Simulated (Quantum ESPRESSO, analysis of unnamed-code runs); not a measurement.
# GaN (F-43m):H_i (+1), modes by finite differences (Quantum ESPRESSO)

Aim: the highest vibrational modes at H_i in GaN (F-43m), charge +1, from forces under small displacements. Model: a cell of 54 host atoms with 1 H put in.

Method: Quantum ESPRESSO plane-wave DFT, PBE, GBRV 1.5 PBE potentials; relaxation and finite-displacement force constants of a defect supercell, in Quantum ESPRESSO 7.5.

## (1) The starting structure

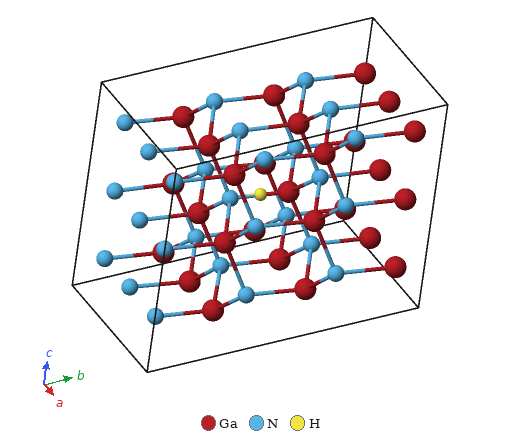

Start, viewed slightly off an axis; gallium red, nitrogen blue, hydrogen yellow.

The cell holds 55 atoms: 27 Ga, 27 N and 1 H. Cell: a = 9.640 Å, b = 9.640 Å, c = 9.640 Å, α = 60.0°, β = 60.0°, γ = 60.0°. It derives from GaN. Nearest the centre at fractional (0.375, 0.542, 0.375): H55 at 0.03 Å, Ga33 at 0.96 Å, N28 at 0.99 Å, N34 at 2.44 Å, N16 at 2.45 Å, Ga45 at 2.46 Å, Ga29 at 2.46 Å, Ga27 at 2.48 Å. The cell carries charge +1.

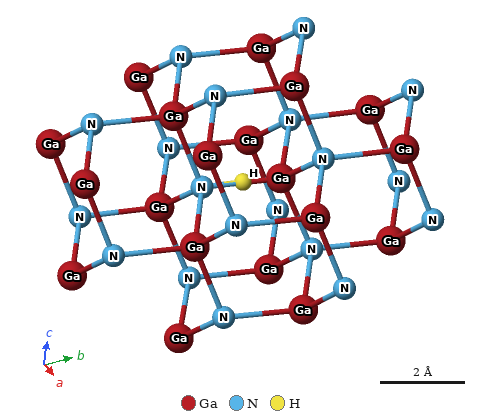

The atoms within 5 Å of the centre.

The host's cell was relaxed beforehand at this level; the supercell's shortest repeat is 9.6 Å, and it is sampled at the zone centre.

## (2) Relaxation

Harmonic modes want a structure without forces; the start is slightly displaced and has no symmetry.

pw.in

```
&CONTROL
  calculation = 'relax'
  prefix = 'pwscf'
  outdir = './tmp'
  pseudo_dir = './pseudo'
  tprnfor = .true.
  disk_io = 'low'
  nstep = 90
  forc_conv_thr = 0.00047
  etot_conv_thr = 0.0001
/
&SYSTEM
  ibrav = 0
  nat = 55
  ntyp = 3
  ecutwfc = 45
  ecutrho = 360
  nbnd = 332
  occupations = 'smearing'
  smearing = 'fd'
  degauss = 0.00073499
  tot_charge = 1
  nosym = .true.
/
&ELECTRONS
  conv_thr = 6d-08
  electron_maxstep = 100
  mixing_beta = 0.5
/
&IONS
  ion_dynamics = 'bfgs'
/
ATOMIC_SPECIES
Ga    69.7230 ga_pbe_v1.4.uspp.F.UPF
N     14.0070 n_pbe_v1.2.uspp.F.UPF
H      1.0080 h_pbe_v1.4.uspp.F.UPF
CELL_PARAMETERS angstrom
   0.0000000000    6.8164852138    6.8164852138
   6.8164852138    0.0000000000    6.8164852138
   6.8164852138    6.8164852138    0.0000000000
ATOMIC_POSITIONS angstrom
Ga     0.0000184523    0.0044811831   -0.0041120678
N      1.1227219914    1.1292608072    1.1212061706
Ga     2.2730638920    2.2922649666   -0.0073830978
N      3.3989354834    3.4155902376    1.1414341741
Ga     4.5459046896    4.5303664552   -0.0004387773
N      5.6908338927    5.6602411266    1.1292166325
Ga     2.2436433968   -0.0193430661    2.2445357124
N      3.4047162399    1.1170691717    3.4123115723
Ga     4.5466747421    2.2693577738    2.2344103423
N      5.6723239514    3.4075150927    3.4099422417
Ga     6.7935331773    4.5371571767    2.2574839518
N      7.9404335241    5.6963178242    3.3961295868
Ga     4.5438356503    0.0132658480    4.5355694694
N      5.6787288156    1.1377378311    5.6813610714
Ga     6.7981093764    2.2733038414    4.5647058272
N      7.9293589126    3.4211333472    5.6821946552
Ga     9.0790248958    4.5743297240    4.5557573715
N     10.2067384871    5.6815220882    5.6890546886
Ga    -0.0028317319    2.2824053919    2.2711639781
N      1.1460895824    3.4298204458    3.3981076731
Ga     2.2752088171    4.5373738622    2.2740707641
N      3.3904346890    5.6717148209    3.4052996673
Ga     4.5578049339    6.8336635439    2.2523088210
N      5.6684847093    7.9622696341    3.3783563101
Ga     2.2652141899    2.2707024340    4.5631787005
N      3.4185836654    3.4033344056    5.6748757064
Ga     4.5405705448    4.5671764168    4.5379031017
N      5.6758491390    5.6856931808    5.6785927881
Ga     6.8135259503    6.7997742066    4.5441506538
N      7.9459123644    7.9700579994    5.6902006723
Ga     4.5439613216    2.2821874533    6.8113871705
N      5.6961862402    3.4081616135    7.9613168180
Ga     6.7971218151    4.5495236766    6.7911621520
N      7.9220361486    5.6758371916    7.9390671686
Ga     9.0911077436    6.8501565632    6.8040093660
N     10.2153686668    7.9556471419    7.9599612821
Ga    -0.0026460910    4.5412345209    4.5548604202
N      1.1438794835    5.6648992073    5.6792166250
Ga     2.2726910407    6.8006679444    4.5482210624
N      3.3953732597    7.9671470833    5.6832955335
Ga     4.5456630731    9.0797815264    4.5425443285
N      5.6504381504   10.2077567086    5.6858469418
Ga     2.2402332323    4.5570226037    6.7902937666
N      3.4195936844    5.6677218893    7.9642509490
Ga     4.5462877440    6.7934326897    6.8352224450
N      5.7020299521    7.9515790091    7.9484573386
Ga     6.8140872093    9.0740196668    6.8329640152
N      7.9444227037   10.2239599645    7.9406666367
Ga     4.5349323793    4.5251575986    9.1075029914
N      5.6780930312    5.6948931691   10.2249276896
Ga     6.8060691608    6.8115849349    9.0802434859
N      7.9526854692    7.9469370801   10.2202289949
Ga     9.0679683314    9.0765442628    9.1134578149
N     10.2146593224   10.2089164138   10.2297877156
H      6.2695561344    5.0905535458    6.2453192237
K_POINTS gamma
```

Launch:

```console
$ OMP_NUM_THREADS=1 mpirun -n 4 pw.x -in pw.in > pw.out
```

What it wrote:

```text
[shortened: banners, details of potentials and solvers, and blank lines are left out]
     gamma-point specific algorithms are used
     one sub-group per band group will be used
     scalapack distributed-memory algorithm (size of sub-group:  2*  2 procs)
     bravais-lattice index     =            0
     lattice parameter (alat)  =      18.2169  a.u.
     unit-cell volume          =    4274.7241 (a.u.)^3
     number of atoms/cell      =           55
     number of atomic types    =            3
     number of electrons       =       648.00
     number of Kohn-Sham states=          332
     kinetic-energy cutoff     =      45.0000  Ry
     charge density cutoff     =     360.0000  Ry
     scf convergence threshold =      6.0E-08
     mixing beta               =       0.5000
     number of iterations used =            8  plain     mixing
     energy convergence thresh.=      1.0E-04
     force convergence thresh. =      4.7E-04
     Exchange-correlation=  SLA  PW   PBX  PBC
                           (   1   4   3   4   0   0   0)
     nstep                     =           90
     crystal axes: (cart. coord. in units of alat)
               a(1) = (   0.000000   0.707107   0.707107 )
               a(2) = (   0.707107   0.000000   0.707107 )
               a(3) = (   0.707107   0.707107   0.000000 )
     PseudoPot. # 1 for Ga read from file:
     ga_pbe_v1.4.uspp.F.UPF
     Pseudo is Ultrasoft + core correction, Zval = 19.0
[...]
PseudoPot. # 2 for N  read from file:
     n_pbe_v1.2.uspp.F.UPF
     Pseudo is Ultrasoft + core correction, Zval =  5.0
     PseudoPot. # 3 for H  read from file:
     h_pbe_v1.4.uspp.F.UPF
     Pseudo is Ultrasoft, Zval =  1.0
     atomic species   valence    mass     pseudopotential
     Ga               19.00    69.72300     Ga( 1.00)
     N                 5.00    14.00700     N ( 1.00)
     H                 1.00     1.00800     H ( 1.00)
     No symmetry found
     site n.     atom                  positions (alat units)
         1        Ga     tau(   1) = (   0.0000019   0.0004649  -0.0004266  )
         2        N      tau(   2) = (   0.1164653   0.1171437   0.1163081  )
         3        Ga     tau(   3) = (   0.2357958   0.2377877  -0.0007659  )
         4        N      tau(   4) = (   0.3525879   0.3543156   0.1184065  )
[...]
number of k points=     1  Fermi-Dirac smearing, width (Ry)=  0.0007
                       cart. coord. in units 2pi/alat
        k(    1) = (   0.0000000   0.0000000   0.0000000), wk =   2.0000000
     Dense  grid:   246405 G-vectors     FFT dimensions: ( 120, 120, 120)
     Smooth grid:    87056 G-vectors     FFT dimensions: (  80,  80,  80)
     starting charge     621.9997, renormalised to     648.0000
     Self-consistent Calculation
     iteration #  1     ecut=    45.00 Ry     beta= 0.50
     total energy              =  -11704.79282061 Ry
     estimated scf accuracy    <     126.02591784 Ry
     iteration #  2     ecut=    45.00 Ry     beta= 0.50
     total energy              =  -11756.66361219 Ry
     estimated scf accuracy    <      31.62532885 Ry
     iteration #  3     ecut=    45.00 Ry     beta= 0.50
     total energy              =  -11760.18213848 Ry
     estimated scf accuracy    <       1.68845676 Ry
[...]
[... 130 further cycles ...]
[...]
estimated scf accuracy    <       0.00000006 Ry
     iteration #  5     ecut=    45.00 Ry     beta= 0.50
     total energy              =  -11761.19502010 Ry
     estimated scf accuracy    <       0.00000001 Ry
     iteration #  6     ecut=    45.00 Ry     beta= 0.50
     total energy              =  -11761.19502010 Ry
     estimated scf accuracy    <          1.7E-09 Ry
     iteration #  7     ecut=    45.00 Ry     beta= 0.50
     End of self-consistent calculation
          k = 0.0000 0.0000 0.0000 ( 11038 PWs)   bands (ev):
   -83.4400 -83.1597 -83.1584 -82.3478 -82.3470 -82.3463 -82.3269 -82.3266
   -82.3265 -82.3144 -82.3133 -82.3124 -82.3044 -82.3024 -82.3014 -82.2839
   -82.2824 -82.2821 -82.2710 -82.2675 -82.2670 -82.2665 -82.2660 -82.2660
   -82.2658 -82.2646 -82.2645 -82.2492 -82.2487 -82.2485 -82.2484 -82.2478
[...]
the Fermi energy is    11.8353 ev
!    total energy              =  -11761.19502010 Ry
     estimated scf accuracy    <          9.4E-11 Ry
     smearing contrib. (-TS)   =      -0.00000000 Ry
     internal energy E=F+TS    =  -11761.19502010 Ry
     The total energy is F=E-TS. E is the sum of the following terms:
     one-electron contribution =   -9213.12561559 Ry
     hartree contribution      =    4944.66474343 Ry
     xc contribution           =   -1459.99725434 Ry
     ewald contribution        =   -6032.73689360 Ry
     convergence has been achieved in   7 iterations
     Forces acting on atoms (cartesian axes, Ry/au):
     atom    1 type  1   force =     0.00005899    0.00001493    0.00012559
     atom    2 type  2   force =     0.00009758    0.00009519    0.00004036
     atom    3 type  1   force =     0.00025071   -0.00020568   -0.00036984
     atom    4 type  2   force =    -0.00023177   -0.00002960    0.00010622
[...]
Total force =     0.002053     Total SCF correction =     0.000100
     Energy error            =      1.3E-05 Ry
     Gradient error          =      5.4E-04 Ry/Bohr
     number of scf cycles    =  19
     number of bfgs steps    =  18
     energy             old  =  -11761.1950071592 Ry
     energy             new  =  -11761.1950201016 Ry
     CASE: energy            _new < energy            _old
     new trust radius        =       0.0015812101 bohr
     new conv_thr            =       0.0000000006 Ry
ATOMIC_POSITIONS (angstrom)
Ga              -0.0026203658       -0.0088938741        0.0016825350
N                1.1404910071        1.1252153158        1.1443441839
Ga               2.3150584816        2.2235785061        0.0149942320
N                3.4134447133        3.3979990320        1.1444831588
[...]
Self-consistent Calculation
     iteration #  1     ecut=    45.00 Ry     beta= 0.50
     total energy              =  -11761.19502364 Ry
     estimated scf accuracy    <       0.00000384 Ry
     iteration #  2     ecut=    45.00 Ry     beta= 0.50
     total energy              =  -11761.19502443 Ry
     estimated scf accuracy    <       0.00000126 Ry
     iteration #  3     ecut=    45.00 Ry     beta= 0.50
     total energy              =  -11761.19502471 Ry
     estimated scf accuracy    <       0.00000010 Ry
     iteration #  4     ecut=    45.00 Ry     beta= 0.50
     total energy              =  -11761.19502472 Ry
     estimated scf accuracy    <       0.00000001 Ry
     iteration #  5     ecut=    45.00 Ry     beta= 0.50
     total energy              =  -11761.19502473 Ry
     estimated scf accuracy    <          2.2E-09 Ry
     iteration #  6     ecut=    45.00 Ry     beta= 0.50
     End of self-consistent calculation
          k = 0.0000 0.0000 0.0000 ( 11038 PWs)   bands (ev):
   -83.4392 -83.1588 -83.1576 -82.3478 -82.3466 -82.3464 -82.3268 -82.3264
   -82.3263 -82.3144 -82.3130 -82.3125 -82.3043 -82.3019 -82.3013 -82.2838
   -82.2820 -82.2819 -82.2708 -82.2671 -82.2667 -82.2665 -82.2661 -82.2660
   -82.2658 -82.2647 -82.2645 -82.2492 -82.2487 -82.2486 -82.2483 -82.2478
[...]
the Fermi energy is    11.8354 ev
!    total energy              =  -11761.19502473 Ry
     estimated scf accuracy    <          3.2E-10 Ry
     smearing contrib. (-TS)   =      -0.00000000 Ry
     internal energy E=F+TS    =  -11761.19502473 Ry
     The total energy is F=E-TS. E is the sum of the following terms:
     one-electron contribution =   -9213.22780730 Ry
     hartree contribution      =    4944.71615222 Ry
     xc contribution           =   -1459.99728470 Ry
     ewald contribution        =   -6032.68608495 Ry
     convergence has been achieved in   6 iterations
     Forces acting on atoms (cartesian axes, Ry/au):
     atom    1 type  1   force =     0.00005666    0.00004951    0.00011137
     atom    2 type  2   force =    -0.00001641    0.00019623   -0.00002009
     atom    3 type  1   force =     0.00006012   -0.00007179   -0.00025485
     atom    4 type  2   force =    -0.00024900    0.00002922    0.00000982
[...]
Total force =     0.001312     Total SCF correction =     0.000113
     Energy error            =      4.6E-06 Ry
     Gradient error          =      3.0E-04 Ry/Bohr
     bfgs converged in  20 scf cycles and  19 bfgs steps
     (criteria: energy <  1.0E-04 Ry, force <  4.7E-04 Ry/Bohr)
     End of BFGS Geometry Optimization
     Final energy             =  -11761.1950247277 Ry
Begin final coordinates
ATOMIC_POSITIONS (angstrom)
Ga              -0.0026203658       -0.0088938741        0.0016825350
N                1.1404910071        1.1252153158        1.1443441839
Ga               2.3150584816        2.2235785061        0.0149942320
N                3.4134447133        3.3979990320        1.1444831588
[...]
End final coordinates
   JOB DONE.
```

Wall time 14 min (4 MPI ranks of Arm Neoverse V2, shared host); peak memory 1.6 GiB.

The steps of the relaxation:

```csv
step,energy less that of the first step (eV)
0,0.0000
1,-7.0599
2,-8.7744
3,-9.4501
4,-9.9502
5,-10.0206
6,-10.2023
7,-10.2482
8,-10.2896
9,-10.3316
10,-10.3610
11,-10.3653
12,-10.3665
13,-10.3678
14,-10.3686
15,-10.3693
16,-10.3699
17,-10.3703
18,-10.3705
19,-10.3705
```

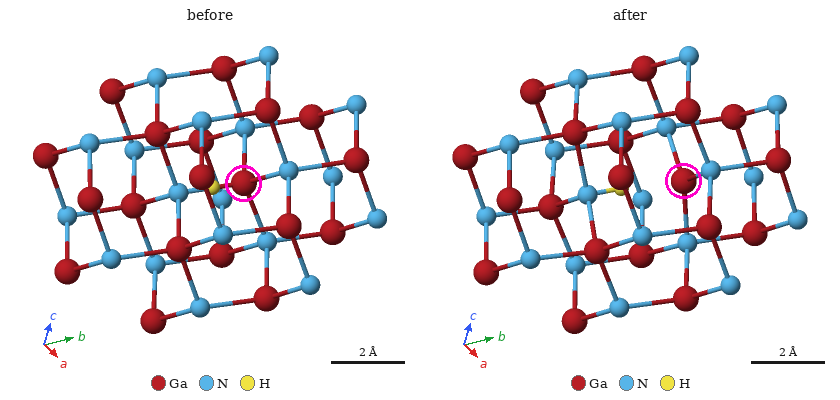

Before and after: the atoms that start within 5 Å of the centre. Ga33, which moves most, is ringed if it is among them.

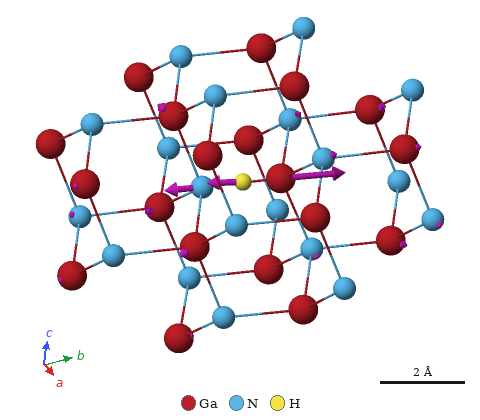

Displacements in the relaxation near the centre, exaggerated; the longest in the cell stands for 0.58 Å.

The atoms that moved most (Å):

```csv
atom,dx,dy,dz,length
Ga33,0.332,-0.325,0.351,0.582
H55,-0.168,0.177,-0.208,0.321
N28,-0.182,0.177,-0.190,0.317
Ga29,0.014,0.084,-0.070,0.111
Ga45,-0.065,0.080,-0.003,0.104
Ga27,-0.067,-0.039,-0.062,0.100
Ga3,0.042,-0.069,0.022,0.084
Ga19,0.013,-0.058,0.047,0.076
```

From the first step to the last the energy fell by 10.371 eV, and the largest move was 0.58 Å (Ga33).

## (3) Displaced atoms

Forces at +u and −u give one row of force constants by a central difference; the threshold is tighter, since small differences of forces are read.

6 atoms, the light atom and those nearest to it (Ga27, N28, Ga29, Ga33, Ga45 and H55) are moved by ±0.015 Å along x, y and z, one at a time: 36 runs. The first:

pw.in

```
&CONTROL
  calculation = 'scf'
  prefix = 'pwscf'
  outdir = './tmp'
  pseudo_dir = './pseudo'
  tprnfor = .true.
  disk_io = 'low'
/
&SYSTEM
  ibrav = 0
  nat = 55
  ntyp = 3
  ecutwfc = 45
  ecutrho = 360
  nbnd = 332
  occupations = 'smearing'
  smearing = 'fd'
  degauss = 0.00073499
  tot_charge = 1
  nosym = .true.
/
&ELECTRONS
  conv_thr = 1d-09
  electron_maxstep = 100
  mixing_beta = 0.5
  startingpot = 'file'
  startingwfc = 'file'
/
ATOMIC_SPECIES
Ga    69.7230 ga_pbe_v1.4.uspp.F.UPF
N     14.0070 n_pbe_v1.2.uspp.F.UPF
H      1.0080 h_pbe_v1.4.uspp.F.UPF
CELL_PARAMETERS angstrom
   0.0000000000    6.8164852138    6.8164852138
   6.8164852138    0.0000000000    6.8164852138
   6.8164852138    6.8164852138    0.0000000000
ATOMIC_POSITIONS angstrom
Ga    -0.0026203658   -0.0088938741    0.0016825350
N      1.1404910071    1.1252153158    1.1443441839
[... 13 atom lines left out ...]
N      7.9721649147    3.3826333237    5.6886252772
[... 11 atom lines left out ...]
N      5.4937347843    5.8630821509    5.4885703590
[... 3 atom lines left out ...]
N      5.6787429057    3.3797157230    7.9811616404
Ga     7.1288208433    4.2246089367    7.1422911991
N      7.9747844559    5.6753512099    7.9805596286
[... 20 atom lines left out ...]
H      6.1012380896    5.2673697302    6.0373489758
K_POINTS gamma
```

What it wrote:

```text
[shortened: banners, details of potentials and solvers, and blank lines are left out]
[banner, memory and clock lines left out]
     gamma-point specific algorithms are used
     one sub-group per band group will be used
     bravais-lattice index     =            0
     lattice parameter (alat)  =      18.2169  a.u.
     unit-cell volume          =    4274.7241 (a.u.)^3
     number of atoms/cell      =           55
     number of atomic types    =            3
     number of electrons       =       648.00
     number of Kohn-Sham states=          332
     kinetic-energy cutoff     =      45.0000  Ry
     charge density cutoff     =     360.0000  Ry
     scf convergence threshold =      1.0E-09
     mixing beta               =       0.5000
     number of iterations used =            8  plain     mixing
     Exchange-correlation=  SLA  PW   PBX  PBC
                           (   1   4   3   4   0   0   0)
     crystal axes: (cart. coord. in units of alat)
[...]
The initial density is read from file :
     ./tmp/pwscf.save/charge-density
     Self-consistent Calculation
     iteration #  1     ecut=    45.00 Ry     beta= 0.50
     total energy              =  -11761.18135603 Ry
     estimated scf accuracy    <       0.41163309 Ry
     iteration #  2     ecut=    45.00 Ry     beta= 0.50
[...]
total energy              =  -11761.19487336 Ry
     estimated scf accuracy    <          7.7E-09 Ry
     iteration # 11     ecut=    45.00 Ry     beta= 0.50
[...]
k = 0.0000 0.0000 0.0000 ( 11038 PWs)   bands (ev):
   -83.4416 -83.1612 -83.1598 -82.3490 -82.3447 -82.3384 -82.3334 -82.3332
[...]
the Fermi energy is    11.8348 ev
!    total energy              =  -11761.19487336 Ry
     estimated scf accuracy    <          9.2E-10 Ry
[...]
convergence has been achieved in  11 iterations
     Forces acting on atoms (cartesian axes, Ry/au):
     atom    1 type  1   force =     0.00017756   -0.00006001   -0.00001161
[...]
Total force =     0.012529     Total SCF correction =     0.000230
```

Wall time 56 s (4 MPI ranks); peak memory 1.4 GiB; 3.7 min of CPU time.

Force on H55 when it is itself moved (eV/Å):

```csv
move,Fx,Fy,Fz
−x,0.2672,-0.2568,0.2342
+x,-0.2550,0.2348,-0.2284
−y,-0.2350,0.2475,-0.2256
+y,0.2566,-0.2589,0.2307
−z,0.2405,-0.2372,0.2200
+z,-0.2221,0.2190,-0.2269
```

The 36 runs took 31 min together.

## (4) The modes

The force constants among the moved atoms are symmetrised, corrected on the diagonal by the sum over all atoms, weighted by the masses and diagonalised.

Frequencies (cm⁻¹): 99, 127, 184, 239, 244, 251, 271, 272, 273, 289, 294, 298, 431, 470, 507, 629, 634, 3692.

The highest, neighbours within 1.3 cm⁻¹ together:

```csv
mode (cm⁻¹),modes,mostly on,share
3692,1,H55,0.94
634,1,N28,0.81
629,1,N28,0.81
507,1,N28,0.78
470,1,H55,0.61
431,1,H55,0.50
298,1,4 Ga atoms,0.99
294,1,Ga33,0.80
```

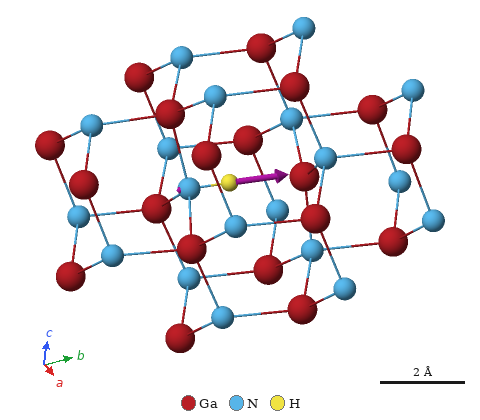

Displacements in the mode at 3692 cm⁻¹; arrows are exaggerated.

With one mass changed (modes that lie mostly on that atom and can be followed):

```csv
atom,new mass (u),mode (cm⁻¹),with the new mass (cm⁻¹),old over new
H55,2.014,3692,2684,1.376
```

## (5) Outcome

```
atoms displaced      : 6
highest modes        : 3692, 634, 629, 507 cm⁻¹
highest mode lies on : H55, share 0.94
```

What this shows: The highest mode lies at 3692 cm⁻¹, with a share of 0.94 on H55. In the relaxed cell the nearest neighbours of H55 are N28 at 1.01 Å, Ga33 at 1.83 Å and Ga29 at 2.36 Å. A mass of 2.01 u on H55 moves the 3692 cm⁻¹ mode to 2684 cm⁻¹, a ratio of 1.376 against 1.414 for the atom alone on a fixed wall. The host's spectrum isn't part of this session; modes inside it are discrete here only because the other atoms are held. The runs told in this session's steps took 44 min of wall time together, on 4 MPI ranks. Limits: harmonic modes at zero temperature, one cell at the zone centre, and PBE's own bond lengths, which move frequencies by a few per cent; hydrogen in a bridge or a short hydrogen bond is strongly anharmonic, and modes on the outer displaced atoms depend on the cut.

[Logs are printed without paths, hosts, clocks, repeated set-up lines and the standing remarks that a program may print on its own settings, such as how far it seeks lower states.]

[Hosts, paths, dates, database ids (printed as entryN), source tags and the programs' standing remarks are cut or masked in the printed files.]
